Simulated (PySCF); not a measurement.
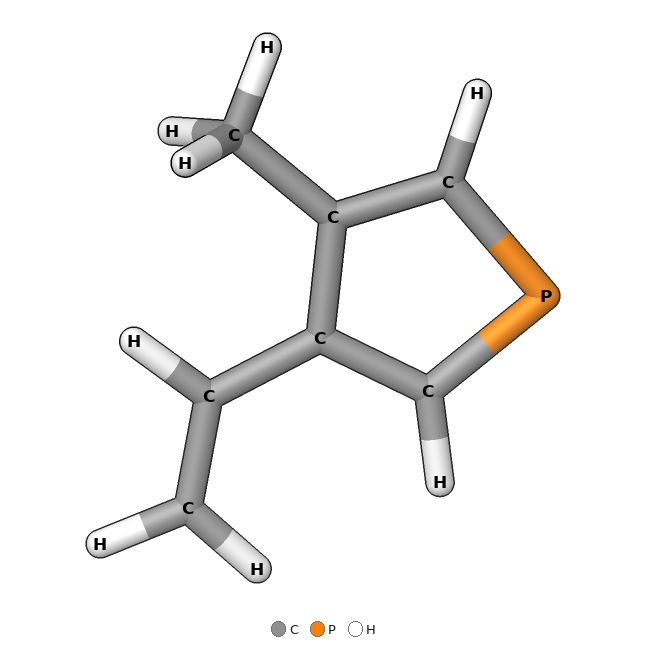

State: charge −1, singlet. The computed structure is the end point of a GFN2-xTB optimisation. No frequency run is at hand to confirm it as a minimum. Level of theory: PBE0/def2-SVPD, gas phase (PySCF 2.14.0).

Estimate the mean static polarisability.

Answer. 130.5 bohr³.

What is the HOMO energy (Kohn–Sham orbital)?

Answer. −0.58 eV.

The geometry is semi-empirical. Around P such bond lengths and angles can be off by a tenth of an ångström or more and by several degrees, and values that hang on the shape move with them.

The TDDFT PBE0/def2-SVPD run behind this (16 atoms in its input) needed 52 s on one thread (processor not recorded).
